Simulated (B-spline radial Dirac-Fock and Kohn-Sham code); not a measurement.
Neutral Cm in the configuration [Rn] 5f7 6d1 7s2. Level of theory: Dirac–Fock ΔSCF (average of configuration, Fermi nucleus, Breit and QED terms, no correlation); calculated with a radial B-spline solver. Open shells are averaged over j.

Predict the main features of the following plot. Bars give the relaxation, Breit and QED contributions (eV) to the binding energies of the deepest subshells, counted from the Koopmans value, on an axis that is logarithmic beyond ±1 eV.

For 1s (bound by 128.24 keV) relaxation contributes −111 eV, the Breit interaction −557 eV and QED −298 eV, so Breit is the largest correction there. For 3d5/2 the three are −40.3 eV, −6.9 eV and 0.27 eV. Relaxation is largest in size for 1s.

Here it is:

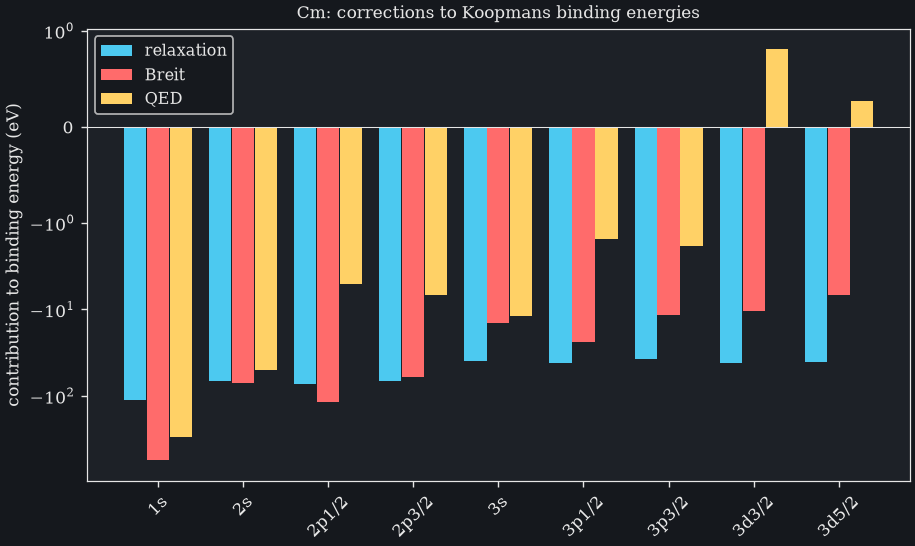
